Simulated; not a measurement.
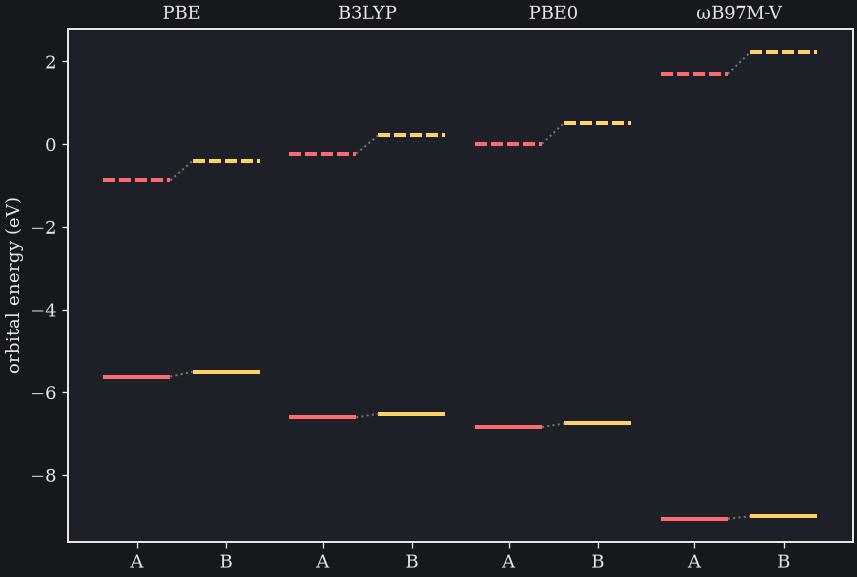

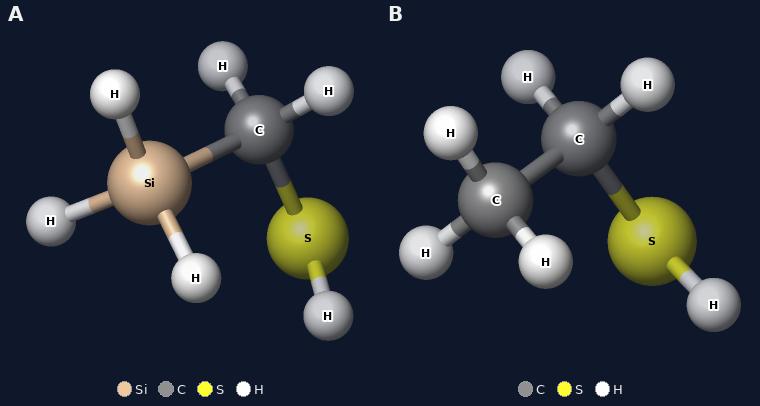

One change: A, CH₆SSi (SMILES [SiH3]CS), becomes B, C₂H₆S (SMILES CCS). SiH₃ on C is replaced by CH₃. HOMO (solid) and LUMO (dashed) computed in def2-TZVPP at PBE0-D4/def2-TZVP geometries, both minima by their frequencies, gas phase. Empty levels above zero depend strongly on the basis.

> What does the change do to HOMO and LUMO?

PBE: the HOMO rises by 0.12 eV, the LUMO rises by 0.47 eV, and the separation goes from 4.75 to 5.10 eV. B3LYP: the HOMO rises by 0.09 eV, the LUMO rises by 0.44 eV, and the separation goes from 6.38 to 6.74 eV. PBE0: the HOMO rises by 0.09 eV, the LUMO rises by 0.51 eV, and the separation goes from 6.85 to 7.27 eV. ωB97M-V: the HOMO rises by 0.06 eV, the LUMO rises by 0.52 eV, and the separation goes from 10.76 to 11.22 eV.

> Do the functionals agree on the effect?

They agree on the direction for both levels; the HOMO shift lies between 0.06 and 0.12 eV and the LUMO shift between 0.44 and 0.52 eV, while the separations themselves differ by up to 6.1 eV between functionals.
